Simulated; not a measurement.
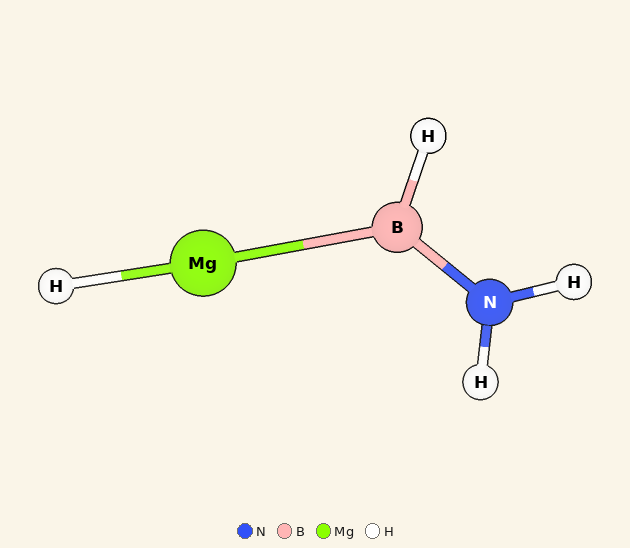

The computed structure is the end point of a PBE0-D4/def2-TZVP optimisation. No frequency run is at hand to confirm it as a minimum. Method: RKS PBE0-D4/def2-TZVPP.

Predict the main results.

The species is BH₄MgN (`N[BH][MgH]`).
- HOMO energy (Kohn–Sham orbital): −5.92 eV
- LUMO energy (Kohn–Sham orbital): −0.91 eV
- HOMO–LUMO gap: 5.01 eV
- dispersion correction: −7.0 kJ/mol

Run time: the PBE0-D4/def2-TZVPP run behind this (7 atoms in its input) took 1.5 s on 2 threads of Arm Neoverse V2. The host was shared, and the program was a development build.
